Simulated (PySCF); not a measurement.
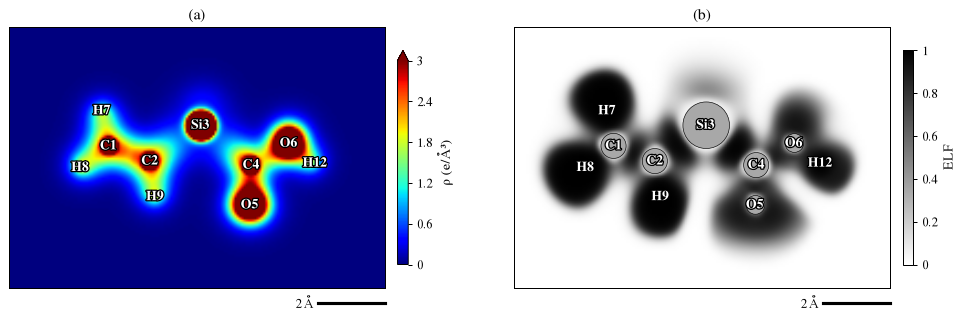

The picture shows: C₃H₆O₂Si (SMILES C=C[SiH2]C(=O)O). (a) total electron density; (b) ELF on the plane of atoms C2, Si3 and C4. Grey discs cover the atomic cores in the ELF map.

Geometry: GFN2-xTB.

These are results of PBE0/pcSseg-1, SCF density, gas phase, non-relativistic (PySCF), not measurements.

Input

```
{"job": {"kind": "nmr", "xc": "PBE0", "basis": "pcSseg-1"}, "charge": 0, "multiplicity": 1}
C      2.422660    -0.132306    -0.713159
C      1.183053    -0.489752    -0.410253
Si    -0.125353     0.663610     0.292059
C     -1.757296    -0.343706     0.367310
O     -1.889599    -1.528859     0.189064
O     -2.797931     0.444204     0.669566
H      2.770242     0.878596    -0.573336
H      3.146643    -0.825767    -1.113248
H      0.889457    -1.520785    -0.574198
H     -0.386048     1.836150    -0.546808
H      0.168686     1.088082     1.665383
H     -3.623317    -0.070152     0.721592
```

Run with:

```sh
OMP_NUM_THREADS=1 python probes_run.py task.json out
```

What do the fields say about this system?

The plane passes through C, Si, O and H nuclei. C–O (1.21 Å): ρ is about 3.3 e/Å³ halfway; the ELF peaks at about 0.85 between the atoms: a short, multiple covalent bond. C–C (1.33 Å): the density is about 2.3 e/Å³ at the midpoint; the ELF peaks at about 0.90 between the atoms: a multiple bond. C–Si (1.88 Å): ρ at the midpoint is about 0.94 e/Å³; the ELF peaks at about 0.95 between the atoms: a shared electron pair. O–H (0.97 Å): ρ at the midpoint is about 3.7 e/Å³; the ELF climbs to about 1 towards the hydrogen, as it does in any bond to H; an ordinary covalent bond to hydrogen. C–O (1.34 Å): ρ is about 2.4 e/Å³ halfway; the ELF peaks at about 0.90 between the atoms (a polar covalent bond). The ELF also peaks beside O5 and O6, away from the bonds: lone-pair regions.

The PBE0/pcSseg-1 NMR shielding run behind this (12 atoms in its input) took 26 s (wall time) on one thread of Arm Neoverse N1, with a peak memory of 0.67 GiB. The host was shared with other jobs, which can slow a run.
